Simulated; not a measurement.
# CO on a two-dimensional sheet of AlN of the honeycomb type: a line through a two-coordinate scan, part 2 of 2

One line of a two-coordinate grid on CO on a two-dimensional sheet of AlN of the honeycomb type (8 atoms of substrate and one adsorbate in a 2 × 2 cell): height of the CO axis above the plane of Al1 is varied, at distance C9-O10 = 1.140 Å.

DFT PBE+D3(BJ), scalar-relativistic, plane waves, PAW.

**6. Grid point (1.140 Å, 3.00 Å)**

Contents of input.yaml:

```yaml
crystal:
  lattice:
    - [6.2421699814, 1.0e-10, 0.0]
    - [-3.1210849907, 5.4058777786, 0.0]
    - [0.0, 0.0, 18.0]
  atoms:
    - { symbol: Al, position: [0.1666666667, 0.3333333333, 0.2222222222] }
    - { symbol: Al, position: [0.1666666667, 0.8333333333, 0.2222222222] }
    - { symbol: Al, position: [0.6666666667, 0.3333333333, 0.2222222222] }
    - { symbol: Al, position: [0.6666666667, 0.8333333333, 0.2222222222] }
    - { symbol: "N", position: [0.3333333333, 0.1666666667, 0.2222222222] }
    - { symbol: "N", position: [0.3333333333, 0.6666666667, 0.2222222222] }
    - { symbol: "N", position: [0.8333333333, 0.1666666667, 0.2222222222] }
    - { symbol: "N", position: [0.8333333333, 0.6666666667, 0.2222222222] }
    - { symbol: C, position: [0.0753522677, 0.3333333333, 0.3888888889] }
    - { symbol: O, position: [0.2579810656, 0.3333333333, 0.3888888889] }
basis:
  ecutwfc: 420
kpoints:
  mp_grid: { grid: [6, 6, 1] }
hamiltonian:
  xc: pbe
  pseudopotentials: { kind: paw, paw: { folder: soft_1 } }
  dispersion: d3bj
scf:
  occupations: { method: gaussian, width: 0.05 }
output:
  forces: true
  eigenvalues: true
efield:
  axis: 3
  dipole_correction: true
  ramp_width: 0.04
```

Run with:

```bash
$ dft run input.yaml --threads 1 --pin off --max-ram 3072MiB --backend cpu --events-out ev --progress --plain --runs-dir out
```

Standard output:

```text
Warning: RAYON_NUM_THREADS=1 ignored (pool sized by the plan → 1); use --threads N
Engine: dft, x86_64-unknown-linux-gnu
Pseudopotentials: kind: paw
Pseudopotential: Al, paw, valence charge 3, recommended cutoff 420 eV (normal), <dir>
Pseudopotential: N, paw, valence charge 5, recommended cutoff 420 eV (normal), <dir>
Pseudopotential: C, paw, valence charge 4, recommended cutoff 420 eV (normal), <dir>
Pseudopotential: O, paw, valence charge 6, recommended cutoff 420 eV (normal), <dir>
Functional definition: PBE
  parameter kappa = 0.804
  parameter beta = 0.06672455060314922
  exchange = pbe_x(kappa = kappa, mu = beta*pi^2/3)
  correlation = pbe_c(beta = beta)
Crystal: 10 atoms, lattice volume = 607.399 Å³
Basis set: ecut = 420 eV, 11905 PW (Γ), exchange–correlation on 90×90×250 points (8 copies of the dense FFT grid, shifted against one another)
Bands: 31, of which v1, the nominal top of the filled ones, is band 21 counted from 1 (20 counted from 0)
Symmetry: 1 space group operations
Space group: P1 (ITA 1), of the structure as read, at distance tolerance 8.5e-5 Å
k-points: 20 of 36 (time reversal used)
Non-local potential: Al, projectors of the file, l = 0: 2, l = 1: 2, l = 2: 1
Non-local potential: N, projectors of the file, l = 0: 2, l = 1: 2, l = 2: 1
Non-local potential: C, projectors of the file, l = 0: 2, l = 1: 2, l = 2: 1
Non-local potential: O, projectors of the file, l = 0: 2, l = 1: 2, l = 2: 1
PAW form: soft (Blöchl's): semilocal exchange-correlation on the pseudo side does not see the compensation charge
PAW one-centre angular grid: Al, 110 points (default); XC on 64 Gauss nodes
PAW one-centre angular grid: N, 110 points (default); XC on 64 Gauss nodes
PAW one-centre angular grid: C, 110 points (default); XC on 64 Gauss nodes
PAW one-centre angular grid: O, 110 points (default); XC on 64 Gauss nodes
Initial wavefunctions: pseudopotential atomic-orbital guess
Functional: x = pbe(κ = 0.804, μ = 0.2195149727645171), c = pbe(β = 0.06672455060314922)
SCF iter   1: F=—  HF=-4526.664647 eV  |F-HF|=—  |Δ(HF+E_count)|=         —  Δρ=8.17e-2  dr2=5.36e1  ethr=3.10e-3  p=-0.000 e·Å  D=-1.28e-6 V/Å  ΔV_dip=0.00 eV  dr2_dipole=2.52e-3  V_vac-E_F(+/−)=8.26/8.26 eV  ⟨swp⟩=8.7  Hψ=3568  notcnv=0  defer=1
efield: sawtooth ramp at fractional position 0.7856 (placed from the atoms, in the widest stretch of the axis that holds none; the zero of the levels goes with the place), width 0.0400; the density the first Hamiltonian is built on has a dipole p = -0.000 e·Å; the dipole correction subtracts the counter field D = -1.28e-6 V/Å, which shifts the + side's vacuum level by +0.00 eV against the − side's; the planar-averaged density in the ramp window peaks in size at 2.4e-6 e/Å³
preconditioner: auto → Resta (q_TF=auto, 1.748 Å⁻¹)  ε∞=1.5  [insulator: Δε(μ)=5.111 eV  Ē_g=13.010 eV  σ=0.050 eV  W_gap=1.00  n_scr=52 (ndim 8)  ℏωp=9.5 eV  f_vac=0.642  D(μ)=0.00/eV (n_scr^D=0)  ε∞_Penn≈1.5  vacuum switching on, ρ_ref=1.2e-2 e/Å³]
SCF iter   2: F=—  HF=-4512.525241 eV  |F-HF|=—  |Δ(HF+E_count)|=    1.41e1  Δρ=4.44e-2  dr2=7.59e0  ethr=3.10e-3  p=0.032 e·Å  D=9.55e-3 V/Å  ΔV_dip=-0.17 eV  dr2_dipole=7.23e-4  V_vac-E_F(+/−)=3.98/4.15 eV  ⟨swp⟩=5.0  Hψ=2074  notcnv=0  defer=51
SCF iter   3: F=—  HF=-4510.627417 eV  |F-HF|=—  |Δ(HF+E_count)|=    1.90e0  Δρ=1.36e-2  dr2=8.85e-1  ethr=3.10e-3  p=0.014 e·Å  D=4.25e-3 V/Å  ΔV_dip=-0.08 eV  dr2_dipole=1.44e-4  V_vac-E_F(+/−)=4.63/4.71 eV  ⟨swp⟩=2.7  Hψ=1385  notcnv=0  defer=51
SCF iter   4: F=—  HF=-4510.613026 eV  |F-HF|=—  |Δ(HF+E_count)|=   1.44e-2  Δρ=1.35e-2  dr2=1.06e0  ethr=2.11e-3  p=0.036 e·Å  D=1.06e-2 V/Å  ΔV_dip=-0.19 eV  dr2_dipole=8.07e-4  V_vac-E_F(+/−)=3.78/3.97 eV  ⟨swp⟩=3.3  Hψ=1429  notcnv=0  defer=49
SCF iter   5: F=—  HF=-4510.406222 eV  |F-HF|=—  |Δ(HF+E_count)|=   2.07e-1  Δρ=1.46e-3  dr2=1.59e-2  ethr=2.11e-3  p=0.021 e·Å  D=6.23e-3 V/Å  ΔV_dip=-0.11 eV  dr2_dipole=3.45e-4  V_vac-E_F(+/−)=3.71/3.83 eV  ⟨swp⟩=2.0  Hψ=1271  notcnv=0  defer=49
SCF iter   6: F=—  HF=-4510.401787 eV  |F-HF|=—  |Δ(HF+E_count)|=   4.43e-3  Δρ=4.61e-4  dr2=7.61e-4  ethr=3.78e-5  p=0.006 e·Å  D=1.66e-3 V/Å  ΔV_dip=-0.03 eV  dr2_dipole=9.79e-7  V_vac-E_F(+/−)=3.83/3.86 eV  ⟨swp⟩=3.0  Hψ=1130  notcnv=0  defer=49
SCF iter   7: F=—  HF=-4510.402323 eV  |F-HF|=—  |Δ(HF+E_count)|=   5.36e-4  Δρ=2.18e-4  dr2=2.85e-4  ethr=1.81e-6  p=0.006 e·Å  D=1.90e-3 V/Å  ΔV_dip=-0.03 eV  dr2_dipole=5.93e-6  V_vac-E_F(+/−)=3.84/3.87 eV  ⟨swp⟩=2.0  Hψ=998  notcnv=0  defer=49
SCF iter   8: F=—  HF=-4510.402406 eV  |F-HF|=—  |Δ(HF+E_count)|=   8.33e-5  Δρ=6.27e-5  dr2=2.97e-5  ethr=6.78e-7  p=0.005 e·Å  D=1.36e-3 V/Å  ΔV_dip=-0.02 eV  dr2_dipole=4.98e-7  V_vac-E_F(+/−)=3.84/3.86 eV  ⟨swp⟩=2.0  Hψ=946  notcnv=0  defer=49
SCF iter   9: F=—  HF=-4510.402287 eV  |F-HF|=—  |Δ(HF+E_count)|=   1.19e-4  Δρ=1.70e-5  dr2=1.55e-6  ethr=7.07e-8  p=0.004 e·Å  D=1.14e-3 V/Å  ΔV_dip=-0.02 eV  dr2_dipole=1.79e-8  V_vac-E_F(+/−)=3.84/3.86 eV  ⟨swp⟩=2.1  Hψ=923  notcnv=0  defer=49
SCF iter  10: F=-4510.402289 eV  HF=-4510.402289 eV  |F-HF|=9.07e-8  |Δ(HF+E_count)|=   1.32e-6  Δρ=5.05e-6  dr2=9.50e-8  ethr=2.38e-10  p=0.004 e·Å  D=1.17e-3 V/Å  ΔV_dip=-0.02 eV  dr2_dipole=1.10e-11  V_vac-E_F(+/−)=3.84/3.86 eV  ⟨swp⟩=18.1  Hψ=4723  notcnv=0
SCF 1 converged in 10 iterations: F = -4510.402289 eV  dr2 = 9.50e-8
SCF converged after 10 iterations
Free energy (F): -4510.402289 eV
Harris-Foulkes:  -4510.402289 eV  (|F-HF|=9.07e-8)
Internal energy: -4510.402289 eV  (E = F + TS)
E sigma→0 (E₀):  -4510.402289 eV
Fermi energy:    -1.821786 eV
Dipole field:    D = 0.001170 V/Å  (p = 0.003927 e·Å, saw-weighted, corrected)
Work function:   Φ+ = 3.8391 eV   Φ− = 3.8602 eV
Levels:          The Fermi level and band energies are counted from a zero that moves with the ramp; work functions are not
--- Per-component energies (eV) ---
  E_band       = -387.983176
  E_kinetic    = 857.169389
  E_local      = -10187.791317  (includes V_loc(G=0)·N_el)
  E_nonlocal   = 259.844472
  E_hartree    = 4695.583330
  E_xc         = -503.474998
  E_vxc        = -561.229599  (∫ρ·V_xc dr)
  E_paw        = -2653.940471  (= ΣΔE_a)
  E_vpaw       = -147.172032  (= ΣTr[D̂ρ^β])
  E_aug_tail   = 0.004258  (compensation charges beyond the density's cutoff)
  E_efield     = 0.000002  (sawtooth field / dipole correction)
  E_vefield    = 0.038615  (∫n·V_field dr)
  E_ewald      = 3023.116602
  E_disp       = -0.913556  (pairwise vdW)
  E_smearing   = -0.000000  (= −TS)
  E_closure    = -0.000000  (closes the sum)
  Σ components = -4510.402289   (vs F -4510.402289, Δ=0.00e0)
--- Forces (eV/Å), atoms counted from 1 ---
  atom   1  Al     0.06269690     0.00042280    -0.17814227
  atom   2  Al     0.00117400     0.03465486    -0.01993562
  atom   3  Al    -0.05645294     0.00624563     0.05746114
  atom   4  Al     0.00454034    -0.03798987    -0.00974087
  atom   5  N      0.00311326    -0.01865597    -0.06601231
  atom   6  N     -0.01132748    -0.00384348     0.00111509
  atom   7  N      0.04776412    -0.00599036    -0.02095232
  atom   8  N     -0.00408001     0.00749243     0.00737486
  atom   9  C      0.15594486     0.04560345     0.09888566
  atom  10  O     -0.20329224    -0.02794466     0.13009476
  max |Σ_I F_I| component: 1.48e-4 eV/Å
--- Band table (eV; the first three rows and the last of 20) ---
  k-point 0: bands = ["-27.1358", "-16.9872", "-15.6204", "-15.5967", "-15.5745", "-12.0705", "-9.8499", "-9.6949", "-8.1474", "-8.1223", "-8.1054", "-7.0981", "-5.4108", "-4.7507", "-4.7417", "-4.7339", "-4.0084", "-4.0071", "-3.6296", "-3.5955", "-3.5644", "-0.3345", "-0.0896", "0.0759", "1.6529", "1.8954", "2.0305", "2.1224", "2.2440", "2.8359", "2.8713"]
  k-point 1: bands = ["-27.1358", "-16.9126", "-15.7214", "-15.6029", "-15.5995", "-12.0707", "-9.8455", "-9.6970", "-8.0046", "-7.9854", "-7.8827", "-7.0858", "-5.3298", "-4.9924", "-4.9913", "-4.6984", "-4.3855", "-4.0641", "-3.7801", "-3.6188", "-3.6048", "-0.2350", "-0.0779", "0.2476", "1.7759", "2.0405", "2.1704", "2.2457", "2.3790", "2.7476", "3.0507"]
  k-point 2: bands = ["-27.1358", "-16.6988", "-16.0186", "-15.6155", "-15.6147", "-12.0712", "-9.8379", "-9.7012", "-7.6699", "-7.6538", "-7.2620", "-7.0285", "-5.5420", "-5.5397", "-5.2668", "-5.0814", "-4.5759", "-4.2135", "-4.2059", "-3.6491", "-3.6335", "-0.1430", "-0.0622", "0.7633", "2.0474", "2.2113", "2.3955", "2.4794", "2.5125", "2.8437", "3.3636"]
  k-point 19: bands = ["-27.1358", "-16.3979", "-16.3600", "-15.6394", "-15.6038", "-12.0764", "-9.8340", "-9.6977", "-7.4734", "-7.4042", "-7.0214", "-6.3006", "-6.2634", "-5.8912", "-5.8635", "-4.7374", "-4.6638", "-4.4175", "-4.3808", "-3.6801", "-3.6121", "-0.1911", "-0.0898", "1.3268", "1.5264", "2.3728", "2.5181", "2.6174", "2.8658", "3.1520", "3.2572"]
```

It took 41 s on 1 thread of Intel Xeon Platinum 8259CL at 2.50GHz (Skylake/Cascade Lake), shared host; peak memory 0.82 GiB.

Read from this run: gap on the mesh 2.98 eV; ionisation potential 5.33 eV (top face), 5.35 eV (bottom face); electron affinity 2.35 eV (top face), 2.37 eV (bottom face).

**7. The run at (1.140 Å, 3.60 Å)**

Changes to input.yaml since step 6:

```diff
@@ -14,4 +14,4 @@
     - { symbol: "N", position: [0.8333333333, 0.6666666667, 0.2222222222] }
-    - { symbol: C, position: [0.0753522677, 0.3333333333, 0.3888888889] }
-    - { symbol: O, position: [0.2579810656, 0.3333333333, 0.3888888889] }
+    - { symbol: C, position: [0.0753522677, 0.3333333333, 0.4222222222] }
+    - { symbol: O, position: [0.2579810656, 0.3333333333, 0.4222222222] }
 basis:
```

Run with:

```bash
$ dft run input.yaml --threads 1 --pin off --max-ram 3072MiB --backend cpu --events-out ev --progress --plain --runs-dir out
```

Standard output, shortened:

```text
Warning: RAYON_NUM_THREADS=1 ignored (pool sized by the plan → 1); use --threads N
[...]
Pseudopotentials: kind: paw
Pseudopotential: Al, paw, valence charge 3, recommended cutoff 420 eV (normal), <dir>
Pseudopotential: N, paw, valence charge 5, recommended cutoff 420 eV (normal), <dir>
Pseudopotential: C, paw, valence charge 4, recommended cutoff 420 eV (normal), <dir>
Pseudopotential: O, paw, valence charge 6, recommended cutoff 420 eV (normal), <dir>
Functional definition: PBE
[...]
Crystal: 10 atoms, lattice volume = 607.399 Å³
Basis set: ecut = 420 eV, 11905 PW (Γ), exchange–correlation on 90×90×250 points (8 copies of the dense FFT grid, shifted against one another)
Bands: 31, of which v1, the nominal top of the filled ones, is band 21 counted from 1 (20 counted from 0)
Symmetry: 1 space group operations
Space group: P1 (ITA 1), of the structure as read, at distance tolerance 8.5e-5 Å
[...]
SCF converged after 10 iterations
Free energy (F): -4510.438441 eV
[...]
E sigma→0 (E₀):  -4510.438441 eV
Fermi energy:    -1.842940 eV
Dipole field:    D = -0.000196 V/Å  (p = -0.000658 e·Å, saw-weighted, corrected)
Work function:   Φ+ = 3.8676 eV   Φ− = 3.8640 eV
Levels:          The Fermi level and band energies are counted from a zero that moves with the ramp; work functions are not
[...]
--- Forces (eV/Å), atoms counted from 1 ---
  atom   1  Al     0.01870414    -0.00523224    -0.04707227
  atom   2  Al    -0.01015960     0.00935931     0.00846813
  atom   3  Al    -0.01541491     0.00761710     0.05289909
  atom   4  Al     0.01076051    -0.01106691     0.01185203
  atom   5  N     -0.00976230    -0.00189375    -0.00908475
  atom   6  N     -0.00337413    -0.00921027     0.01608800
  atom   7  N      0.02110326     0.00114719     0.00486742
  atom   8  N     -0.00096731     0.00588063    -0.00479055
[...]
--- Band table (eV; the first three rows and the last of 20) ---
[...]
```

Wall time 39 s (1 thread of Intel Xeon Platinum 8259CL at 2.50GHz (Skylake/Cascade Lake), shared host); peak memory 0.82 GiB.

This gives gap on the mesh 2.92 eV; ionisation potential 5.33 eV; electron affinity 2.41 eV.

**8. Results**

What follows sums up all 2 parts.

```
height of the CO axis above the plane of Al1 (Å)  step  energy (eV)  slope (eV per Å)  band gap on the k-mesh (eV)  dipole moment (e·Å)
                                            1.44     3          9.4             −30.8                         1.12               −0.005
                                            1.76     –          3.4             −10.5                         2.18                0.005
                                            2.08     4          1.3              −3.9                         2.77                0.011
                                            2.60     5         0.24              −0.9                         2.99                0.009
                                            3.00     6        0.036              −0.2                         2.98                0.004
                                            3.60     7          0.0               0.0                         2.92               −0.001
```

Energies count from the lowest point of the line. Rows without a step come from runs not printed here or follow by symmetry. Slopes come from the forces (and the stress, where the cell changes), not from differences of energies.

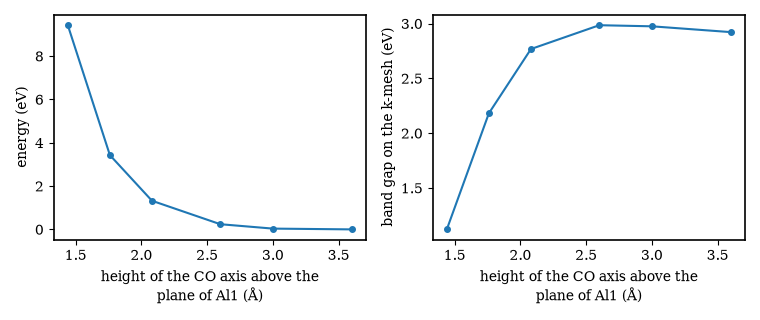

Energy and band gap on the k-mesh along the line.

In words: The lowest point computed is at the end of the line, 3.60 Å, but the slope there points inward, so the minimum lies between it and the next point. The highest point computed, at 1.44 Å, lies 9.4 eV above the lowest. This is one cut through a surface in two coordinates; it holds the lowest point sampled, which need not be a minimum. The gap on the mesh closes on part of the grid. The runs have no spin polarisation; an open-shell atom or a torn bond's fragment regains its moment more than about 2.3 Å from its partners, so points where that holds lie too high, by up to some tenths of an eV; an intact closed-shell molecule is not affected. Where forces pass 15 eV/Å atoms stand far too close, the PAW spheres overlap strongly and those numbers are rough.

These are semilocal Kohn-Sham gaps, which aren't the measured quantity. Such gaps usually fall short of the measured ones.
